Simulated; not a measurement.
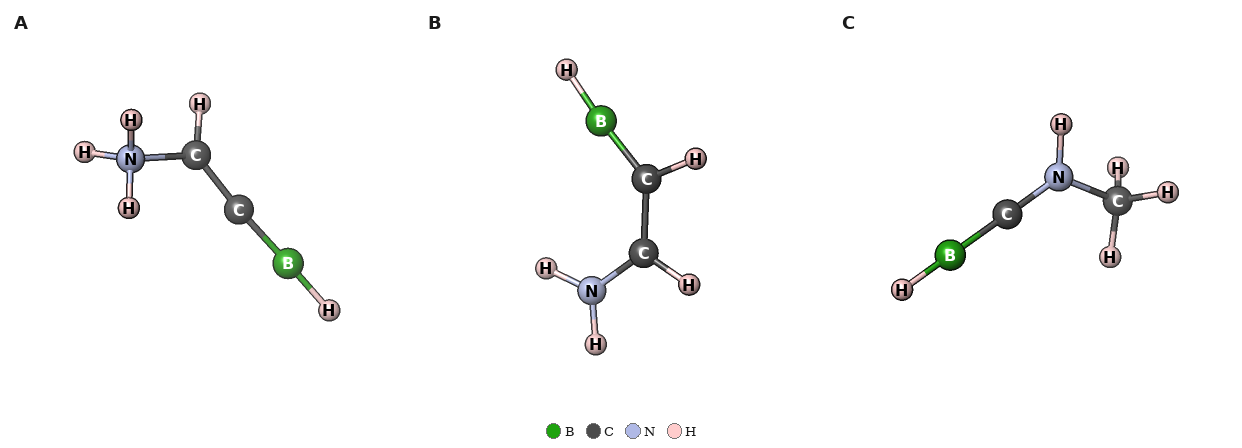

3 stationary structures of one formula. The species has charge +1 and is a spin singlet. Geometries: PBE0-D4/def2-TZVP. Electronic energies: RHF-CCSD(T) (frozen core)/def2-TZVPP, without zero-point energy. No frequency run is at hand to confirm each as a minimum. Each is one conformer, not always the lowest.

**Which is lowest in energy, and by how much?**

B is lowest; A lies 111.6 kJ/mol above it, C lies 159.7 kJ/mol above it.

Timing: 3 timed runs behind this (CCSD(T)/def2-TZVPP; inputs of 9 atoms) took 45 to 48 s of wall time each, on 2 threads of Arm Neoverse V2. The hosts were shared with other jobs. The program was a development build.
